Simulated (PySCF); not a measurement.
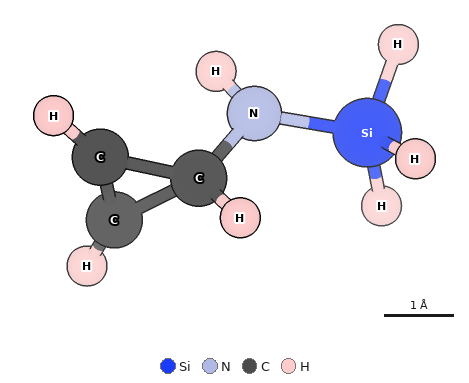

Figure 1. The structure as given in the input (ball-and-stick view, seen at a tilt). Bond lengths as drawn: C–C 1.31 to 1.50 Å, C–H 1.06 to 1.09 Å, C–N 1.43 Å, H–N 1.01 Å, H–Si 1.46 to 1.47 Å and N–Si 1.72 Å.

Run report: C$_{3}$H$_{7}$NSi, excited-state calculation

System: C$_{3}$H$_{7}$NSi.
Method: TDDFT B3LYP/def2-SVPD, vertical, gas phase, core orbitals frozen in the response (PySCF 2.14.0).

The geometry comes from this level: GFN2-xTB. It belongs to a series of runs on one base structure; here: NH inserted into a Si-C bond.

### What the program printed
```
coarse grid: 10288 points
cycle   1  E = -462.3881537573  dE =  6.009e-01  |g| = 4.312e-01  |ddm| = 4.953e+00
cycle   2  E = -462.3439093302  dE =  4.424e-02  |g| = 6.147e-01  |ddm| = 1.770e+00
cycle   3  E = -462.4318278577  dE = -8.792e-02  |g| = 8.713e-02  |ddm| = 1.030e+00
cycle   4  E = -462.4334683008  dE = -1.640e-03  |g| = 2.864e-02  |ddm| = 1.835e-01
cycle   5  E = -462.4336785398  dE = -2.102e-04  |g| = 5.733e-03  |ddm| = 6.329e-02
cycle   6  E = -462.4336852697  dE = -6.730e-06  |g| = 2.952e-03  |ddm| = 1.337e-02
final grid: 94152 points
cycle   7  E = -462.4999386210  dE = -1.659e-05  |g| = 6.883e-03  |ddm| = 8.295e-02
cycle   8  E = -462.4999081199  dE =  3.050e-05  |g| = 1.293e-02  |ddm| = 2.565e-02
cycle   9  E = -462.4999506361  dE = -4.252e-05  |g| = 1.069e-03  |ddm| = 1.596e-02
cycle  10  E = -462.4999509334  dE = -2.973e-07  |g| = 1.670e-04  |ddm| = 1.776e-03
cycle  11  E = -462.4999509378  dE = -4.348e-09  |g| = 1.055e-04  |ddm| = 3.920e-04
cycle  12  E = -462.4999509403  dE = -2.500e-09  |g| = 1.707e-05  |ddm| = 1.648e-04
cycle  13  E = -462.4999509404  dE = -8.424e-11  |g| = 2.805e-06  |ddm| = 3.853e-05
```

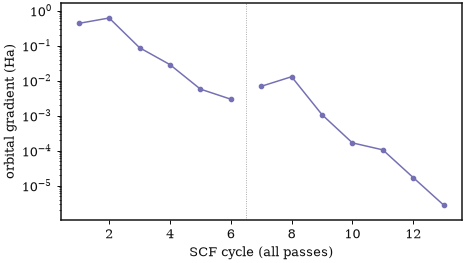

Figure 2. Convergence of the self-consistent field: orbital gradient against the SCF cycle. The dotted line marks the change from a coarse to the final integration grid. The first 6 cycles use a coarse grid, the final grid takes over at cycle 7, and the field converges after 13 cycles in all.

```
converged SCF energy = -462.4999509404

Static polarisability (au): isotropic 68.946, principal 57.770 64.745 84.323

Singlet excitations
state   eV       nm        f      main configurations
  1   4.5778    270.8   0.01262   H->L 0.98
  2   5.4016    229.5   0.00383   H->L+1 0.99
  3   6.1822    200.6   0.00884   H->L+2 0.96
  4   6.3460    195.4   0.01991   H->L+3 0.62, H->L+4 0.26
  5   6.4334    192.7   0.02349   H->L+4 0.62, H->L+3 0.29
  6   6.6333    186.9   0.05206   H-1->L 0.42, H->L+6 0.26, H->L+5 0.16
  7   6.7004    185.0   0.01869   H->L+6 0.52, H->L+5 0.41
  8   6.7448    183.8   0.03681   H-1->L 0.38, H->L+5 0.31, H->L+6 0.17

Triplet excitations (Tamm-Dancoff, eV): 4.2327 4.4538 5.2130
```

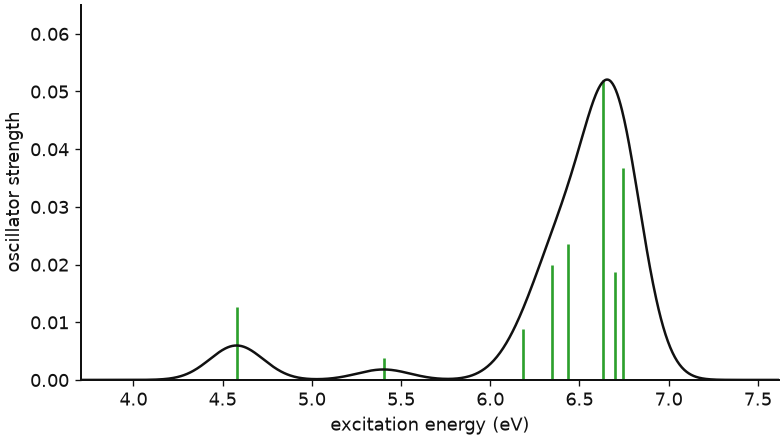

Figure 3. Computed excitations as sticks (degenerate states added up, dark ones marked on the axis), with a Gaussian envelope of 0.35 eV full width at half maximum, scaled to the tallest. Of the 8 states the lowest lies at 4.58 eV (f = 0.013); the strongest line is at 6.63 eV, or 187 nm (f = 0.052).

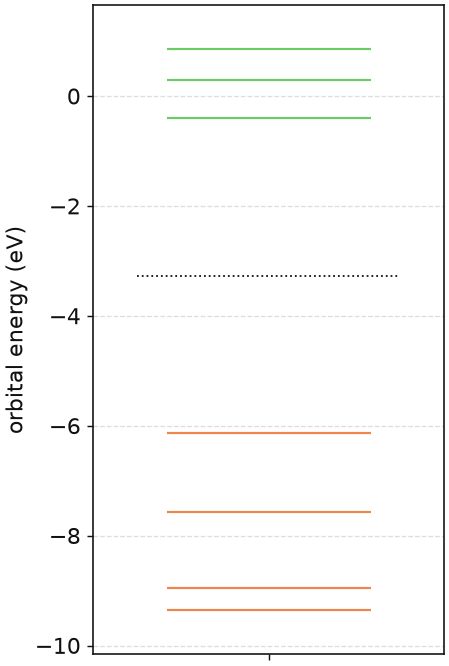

Figure 4. Orbital energies near the frontier; the dotted line parts filled from empty levels, and levels within 0.02 eV of each other stand side by side. Highest filled −6.13 eV, lowest empty −0.40 eV, 5.73 eV apart.

The run was set up as follows.

### The input
```
{"job": {"kind": "uv", "xc": "B3LYP", "basis": "def2-SVPD", "nstates": 8, "ntriplets": 3}, "charge": 0, "multiplicity": 1}
Si     1.932759     0.387508    -0.460853
N      0.305385    -0.143220    -0.612053
C     -0.764591     0.301609     0.227186
C     -1.501339    -0.644270     1.124703
C     -2.139009    -0.248153     0.055638
H      1.895091     1.850110    -0.490859
H      2.616317    -0.034572     0.773615
H      2.609129    -0.186965    -1.621376
H      0.132085    -1.065889    -0.982772
H     -0.609872     1.332672     0.527857
H     -1.473500    -1.250510     1.998058
H     -3.001257    -0.299006    -0.565169
```

The first line tells a small driver script what to run in PySCF; the rest is the geometry in Å.

Launched with:
```bash
OMP_NUM_THREADS=1 python <driver script> task.json out
```

### Results in brief

```json
{"quantity": "outcome", "value": "converged"}
{"quantity": "total energy", "value": "−462.499951 hartree"}
{"quantity": "HOMO", "value": "−6.13 eV"}
{"quantity": "LUMO", "value": "−0.40 eV"}
{"quantity": "dipole moment", "value": "1.29 D"}
{"quantity": "mean polarisability", "value": "68.95 a.u."}
{"quantity": "lowest singlet excitation", "value": "4.58 eV"}
{"quantity": "hardware", "value": "1 CPU thread, shared host"}
{"quantity": "wall time", "value": "16 s"}
{"quantity": "peak memory", "value": "0.63 GiB"}
```

Hardware used: one thread of Arm Neoverse V2. The machine was shared with other jobs.
